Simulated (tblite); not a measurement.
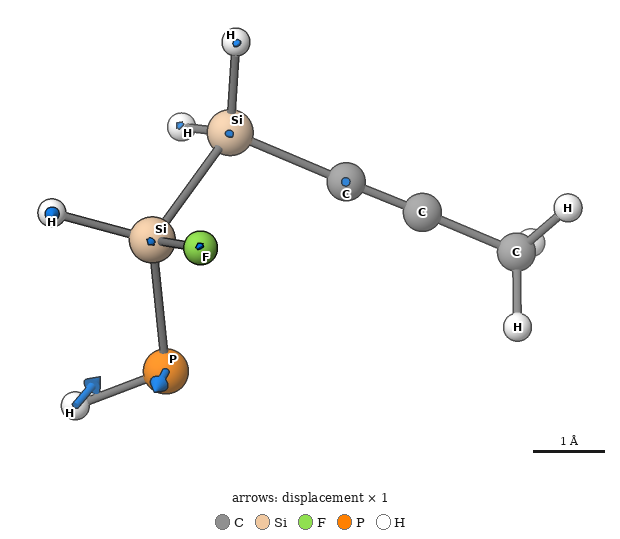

A relaxation of C3H7FPSi2 (multiplicity 2). The starting structure is drawn; blue arrows show the displacements, at their true length. The two geometries are superimposed by the best rigid fit.

A ball-and-stick model, seen at a tilt.

All numbers below come from tblite, GFN2-xTB geometry optimisation, gas phase. 

Question: What happened in the run?

Answer: The energy falls by 11.2 kcal/mol in 73 geometry steps. An H atom moves most after the best rigid fit: 0.71 Å. By element the largest moves are H 0.71 Å, P 0.56 Å, Si 0.11 Å, C 0.10 Å, F 0.10 Å. Near-neighbour distances that change, for instance: Si–Si 2.246 → 2.334 Å, F–Si 1.691 → 1.622 Å, P–Si 2.157 → 2.206 Å, C–C 1.492 → 1.444 Å. Bond angles that change, for instance: Si–P–H 108.1° → 93.1°, Si–Si–P 106.4° → 116.2°, F–Si–H 108.3° → 100.4°. Among other motions, groups turn about P–Si by about 60°.

Time and hardware: the GFN2-xTB geometry optimisation behind this (14 atoms in its input) took 0.62 s of wall time on one thread of Arm Neoverse V1, with a peak memory of 0.17 GiB. The host was shared with other jobs, which can slow a run.
